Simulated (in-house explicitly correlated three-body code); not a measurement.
Two electrons around a point charge Z = 34.015. Computed variationally in 260 exponentially correlated functions with an in-house code, non-relativistic, converged to about 10⁻⁸ of the energy. Wanted, and plotted below: the bound S and P states that converged, by term and principal number n, on a logarithmic scale of binding.

The ground state is bound by 15.17 keV. The n = 2 states drawn run, from the deepest, 2 ³S (3763 eV), 2 ³P (3729 eV), 2 ¹S (3724 eV), 2 ¹P (3699 eV). Exchange puts 2 ³S below 2 ¹S by 38.8 eV and 2 ³P below 2 ¹P by 29.3 eV. Quantum defects n − (Z − 1)/√(2 E(binding)): 2 ³S 0.015, 2 ³P 0.006, 2 ¹S 0.004, 2 ¹P −0.002.

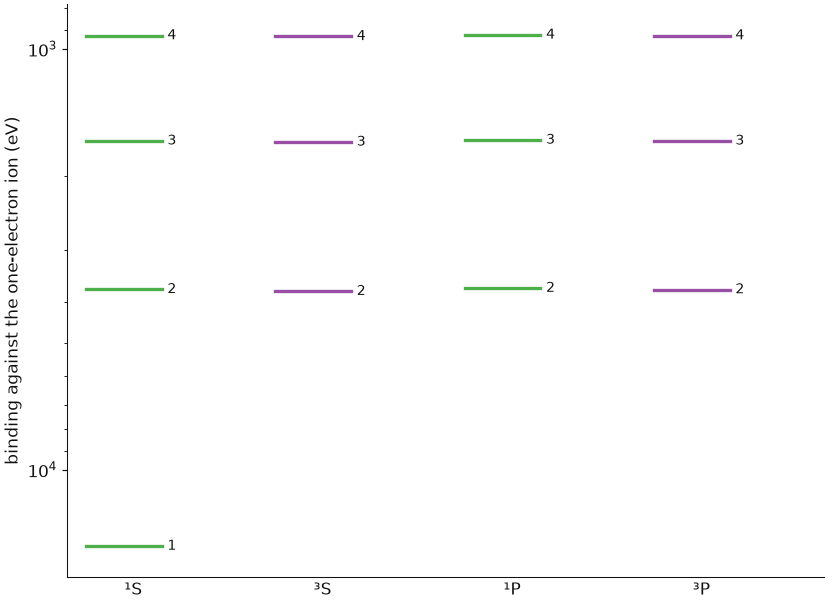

Cost: the calculation behind this needed 72 s of wall time on one thread of Arm Neoverse N1. The host was shared with other jobs, which can slow a run.
